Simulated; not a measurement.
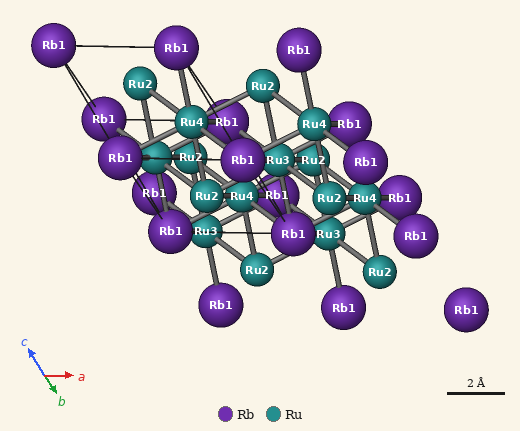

This is the input geometry for a relaxation of solid RbRu3 (built on the TiAl3 (D0_22)_139 type). A ball-and-stick model of the cell of the calculation, repeated 2 × 2 × 1 with one cell outlined, seen from a free direction.

The calculation used DFT PBE, scalar-relativistic, plane waves, PAW; settings changed.

Input file:
```yaml
crystal:
  lattice:
    - [-2.2257336072, 2.2257336072, 3.4291750726]
    - [2.2257336072, -2.2257336072, 3.4291750726]
    - [2.2257336072, 2.2257336072, -3.4291750726]
  atoms:
    - { symbol: Rb, position: [0.0, 0.0, 0.0] }
    - { symbol: Ru, position: [0.5, 0.5, 0.0] }
    - { symbol: Ru, position: [0.25, 0.75, 0.5] }
    - { symbol: Ru, position: [0.75, 0.25, 0.5] }
basis:
  ecutwfc: 420
kpoints:
  mp_grid: { grid: [14, 14, 14] }
hamiltonian:
  xc: pbe
scf:
  occupations: { method: gaussian, width: 0.1 }
  mixing: { preconditioner: local_kerker }
output:
  forces: true
  eigenvalues: true
  stress: true
relax:
  adjacent_minimum: "off"
  f_tol: 0.01
  max_steps: 80
  cell: { stress_tol: 0.05 }
```

Launched with:
```bash
dft run input.yaml --threads 1 --pin off --max-ram 2560MiB --backend cpu --events-out ev --progress --plain --runs-dir out
```

**Predict the outcome.**

No atom moves by more than 0.005 Å relative to the cell. The drawn cell changes as follows: a = b = c 4.655 → 4.646 Å (−0.2 %), α 122.9° → 122.5°, β 122.9° → 122.5°, γ 85.1° → 85.8°; the volume changes by +0.2 %. Some distances before and after: Rb1–Ru2 3.429 → 3.403 Å, Rb1–Ru2 (another image) 3.148 → 3.163 Å. The space group stays I4/mmm (No. 139). The energy falls by 0.2 meV per atom in 2 accepted moves (3 points after the start). All forces vanish by symmetry, so only the cell relaxes. The pressure goes from 0.20 to 0.02 GPa. At 1 point the geometry stayed and the basis and grid were re-selected for the new cell (energy shift of less than 0.05 meV per atom at most each time). The run took 61 s on 1 thread of Intel(R) Xeon(R) 6975P-C (Granite Rapids), on a shared host, peak memory 0.69 GiB.

Final geometry:

```
CELL_PARAMETERS angstrom
-2.23624 2.23624 3.40291
2.23624 -2.23624 3.40291
2.23624 2.23624 -3.40291
ATOMIC_POSITIONS crystal
Rb 0.00000 0.00000 0.00000
Ru 0.50000 0.50000 0.00000
Ru 0.25000 0.75000 0.50000
Ru 0.75000 0.25000 0.50000
```
